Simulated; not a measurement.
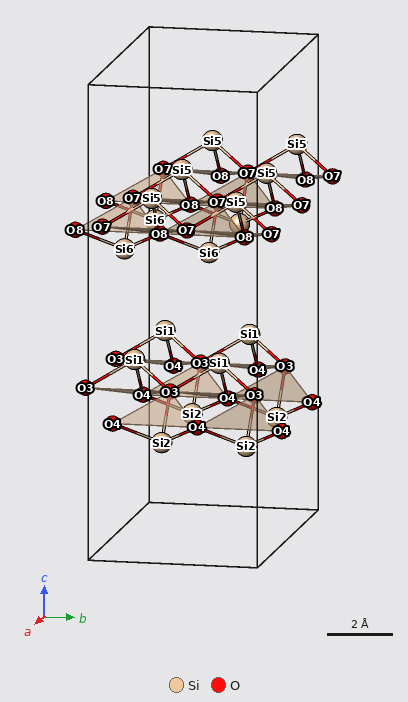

Figure 1. The input geometry of run 1 (polyhedral view of the 2 × 2 repeat of the cell, with the vacuum cut short, seen slightly off an axis; polyhedra are completed across the faces of the cell; atoms are numbered from 1 in the order of the input).

**Mending a single-point calculation on SiO**

System: SiO (slab, 8 atoms in the cell).
Method of run 1: DFT, PBE, dispersion d3bj, plane waves, PAW, PAW set soft_1, Ueff = 4 eV on Si f.

Text and figures count atoms from 1; the logs count them from 0 in places.

## The input, run 1
```yaml
crystal:
  lattice:
    - [4.434821869, 0.0, 0.0]
    - [0.0, 2.6747403133, 0.0]
    - [0.0, 0.0, 21.7143829628]
  atoms:
    - { symbol: Si, position: [0.1679831653, 0.25, 0.3042771923] }
    - { symbol: Si, position: [0.6679831653, 0.75, 0.207235914] }
    - { symbol: O, position: [0.3920168347, 0.75, 0.2699174903] }
    - { symbol: O, position: [-0.1079831653, 0.25, 0.241595616] }
    - { symbol: Si, position: [0.0013164986, -0.25, 0.576317687] }
    - { symbol: Si, position: [0.5013164986, 0.25, 0.4792764086] }
    - { symbol: O, position: [0.225350168, 0.25, 0.5419579849] }
    - { symbol: O, position: [-0.274649832, -0.25, 0.5136361106] }
basis:
  ecutwfc: 420
kpoints:
  mp_grid: { grid: [6, 10, 1] }
hamiltonian:
  xc: pbe
  pseudopotentials: { kind: paw, paw: { folder: soft_1 } }
  dispersion: d3bj
  hubbard: { sites: [{ species: Si, l: f, u_eff: 4.0 }] }
scf:
  occupations: { method: gaussian, width: 0.05 }
  max_iter: 50
output:
  forces: true
  eigenvalues: true
efield:
  axis: 3
  dipole_correction: true
  ramp_width: 0.04
```

Launched with:
```bash
dft run input.yaml --threads 1 --pin off --max-ram 3072MiB --backend cpu --events-out ev --progress --plain --runs-dir out
```

Hardware: 1 thread of Arm Neoverse V2, 24 GiB of memory available, shared host.

## Output (run 1)
```
Error: inconsistent input (hamiltonian.hubbard.sites[].l, hamiltonian.hubbard.sites[].shell): the file of Si doesn't list 4f, and it can't be added: PBE doesn't bind the shell 4f of the free atom, whose level lies at +1.08 eV. Type an atom or ion with it (hamiltonian.pseudopotentials.projection_atoms), take another file or name another shell
```

Q: What should be changed in this input?

A: This input holds a deliberate fault: a U on a shell that isn't there (`hamiltonian.hubbard`). The program refused the input: “inconsistent input (hamiltonian.hubbard.sites[].l, hamiltonian.hubbard.sites[].shell): the file of Si doesn't list 4f, and it can't be added: PBE doesn't bind the shell 4f of the free atom, whose level lies at +1.08 eV …”

A run of the same system that converges differs from this input as follows (lines with − go, lines with + come):
```diff
-  hubbard: { sites: [{ species: Si, l: f, u_eff: 4.0 }] }
-  max_iter: 50
```

## Output, shortened to warnings, some set-up lines, iterations and results (run 2)
```
Basis set: ecut = 420 eV, 5095 PW (Γ), exchange–correlation on 60×36×300 points (8 copies of the dense FFT grid, shifted against one another)
Symmetry: 2 space group operations
k-points: 24 of 60 (time reversal used)
Initial density: superposition of atomic densities (neutral atoms: chi_scale 0, normalization atom)
[...]
SCF iter   1: F=—  HF=-4819.468501 eV  |F-HF|=—  |Δ(HF+E_count)|=         —  Δρ=8.61e-2  dr2=1.77e1  ethr=3.10e-3  p=0.000 e·Å  D=3.12e-7 V/Å  ΔV_dip=-0.00 eV  …
SCF iter   2: F=—  HF=-4815.092798 eV  |F-HF|=—  |Δ(HF+E_count)|=    4.38e0  Δρ=3.75e-2  dr2=1.83e0  ethr=3.10e-3  p=0.007 e·Å  D=4.60e-3 V/Å  ΔV_dip=-0.10 eV  …
SCF iter   3: F=—  HF=-4814.732403 eV  |F-HF|=—  |Δ(HF+E_count)|=   3.60e-1  Δρ=1.35e-2  dr2=2.95e-1  ethr=3.10e-3  p=0.008 e·Å  D=5.87e-3 V/Å  ΔV_dip=-0.13 eV  …
SCF iter   4: F=—  HF=-4814.713890 eV  |F-HF|=—  |Δ(HF+E_count)|=   1.85e-2  Δρ=1.27e-3  dr2=5.97e-3  ethr=7.37e-4  p=0.011 e·Å  D=7.57e-3 V/Å  ΔV_dip=-0.16 eV  …
SCF iter   5: F=—  HF=-4814.714629 eV  |F-HF|=—  |Δ(HF+E_count)|=   7.38e-4  Δρ=4.07e-4  dr2=7.12e-4  ethr=1.49e-5  p=0.012 e·Å  D=8.31e-3 V/Å  ΔV_dip=-0.18 eV  …
SCF iter   6: F=—  HF=-4814.714949 eV  |F-HF|=—  |Δ(HF+E_count)|=   3.20e-4  Δρ=1.82e-4  dr2=5.61e-4  ethr=1.78e-6  p=0.011 e·Å  D=7.63e-3 V/Å  ΔV_dip=-0.17 eV  …
SCF iter   7: F=—  HF=-4814.714915 eV  |F-HF|=—  |Δ(HF+E_count)|=   3.40e-5  Δρ=4.69e-5  dr2=1.65e-5  ethr=1.40e-6  p=0.011 e·Å  D=7.99e-3 V/Å  ΔV_dip=-0.17 eV  …
SCF iter   8: F=—  HF=-4814.715105 eV  |F-HF|=—  |Δ(HF+E_count)|=   1.90e-4  Δρ=1.97e-5  dr2=1.18e-6  ethr=4.12e-8  p=0.011 e·Å  D=7.97e-3 V/Å  ΔV_dip=-0.17 eV  …
SCF iter   9: F=—  HF=-4814.715105 eV  |F-HF|=—  |Δ(HF+E_count)|=   2.59e-7  Δρ=1.84e-5  dr2=8.61e-7  ethr=2.94e-9  p=0.011 e·Å  D=8.07e-3 V/Å  ΔV_dip=-0.18 eV  …
SCF iter  10: F=-4814.715105 eV  HF=-4814.715105 eV  |F-HF|=4.92e-9  |Δ(HF+E_count)|=   1.78e-7  Δρ=1.72e-6  dr2=6.63e-9  ethr=2.50e-10  p=0.011 e·Å  D=8.01e-3 V/Å  …
SCF 1 converged in 10 iterations: F = -4814.715105 eV  dr2 = 6.63e-9
SCF converged after 10 iterations
Free energy (F): -4814.715105 eV
Harris-Foulkes:  -4814.715105 eV  (|F-HF|=4.92e-9)
Internal energy: -4814.715105 eV  (E = F + TS)
E sigma→0 (E₀):  -4814.715105 eV
Fermi energy:    0.475874 eV
Dipole field:    D = 0.008025 V/Å  (p = 0.011423 e·Å, saw-weighted, corrected)
Work function:   Φ+ = 4.5880 eV   Φ− = 4.7623 eV
Levels:          The Fermi level and band energies are counted from a zero that moves with the ramp; work functions are not
--- Per-component energies (eV) ---
  E_band       = -357.940321
  E_kinetic    = 843.521707
  E_local      = -14399.991530  (includes V_loc(G=0)·N_el)
  E_nonlocal   = 298.187491
  E_hartree    = 6817.308761
  E_xc         = -511.970844
  E_vxc        = -555.764604  (∫ρ·V_xc dr)
  E_paw        = -2695.331953  (= ΣΔE_a)
  E_vpaw       = -178.513234  (= ΣTr[D̂ρ^β])
  E_aug_tail   = 0.003279  (compensation charges beyond the density's cutoff)
  E_efield     = 0.000046  (sawtooth field / dipole correction)
  E_vefield    = 0.000092  (∫n·V_field dr)
  E_ewald      = 4834.641334
  E_disp       = -1.083395  (pairwise vdW)
  E_smearing   = -0.000000  (= −TS)
  E_closure    = 0.000000  (closes the sum)
  Σ components = -4814.715105   (vs F -4814.715105, Δ=0.00e0)
--- Forces (eV/Å), atoms counted from 1 ---
  atom   1  Si    -0.03706658     0.00000000     0.05802258
  atom   2  Si     0.02047794     0.00000000     0.01589418
  atom   3  O     -0.01204753     0.00000000     0.05068191
  atom   4  O     -0.01675896     0.00000000    -0.03164777
  atom   5  Si    -0.01158524     0.00000000    -0.01479293
  atom   6  Si     0.04982984     0.00000000    -0.04944232
  atom   7  O      0.00440029     0.00000000    -0.03267338
  atom   8  O      0.00275581     0.00000000     0.00394814
  max |Σ_I F_I| component: 9.57e-6 eV/Å
```

## The two runs side by side

```csv
quantity,run 1,run 2
outcome,refused,converged
free energy per atom (eV),–,−601.8394
gap on the mesh (eV),–,0.78
work function (eV),–,4.59
largest force (eV/Å),–,0.070
SCF iterations,–,10
irreducible k-points,–,24
plane waves at Γ,–,5095
```
